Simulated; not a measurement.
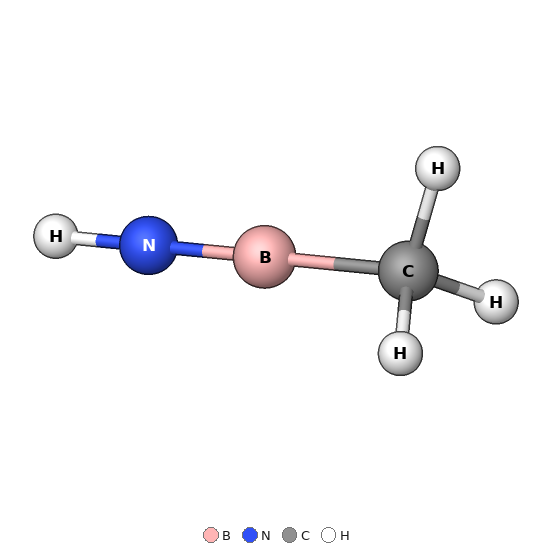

Harmonic vibrations computed with RKS PBE0-D4/def2-TZVP at a stationary point of the same level.

How many imaginary frequencies does it have?

Answer. A minimum: no imaginary frequency, and the lowest mode lies at 335 cm⁻¹.

How many vibrational modes are there, and where do they lie?

Answer. 15 modes: 335, 335, 413, 413, 833, 904, 904, 1327, 1452, 1452, 2032, 3061, 3139, 3139, 3906 cm⁻¹.

The PBE0-D4/def2-TZVP vibrational analysis behind this (7 atoms in its input) took 60 s on 4 threads of Intel Xeon at 2.5 GHz. The host was shared with other jobs. The program was a development build.
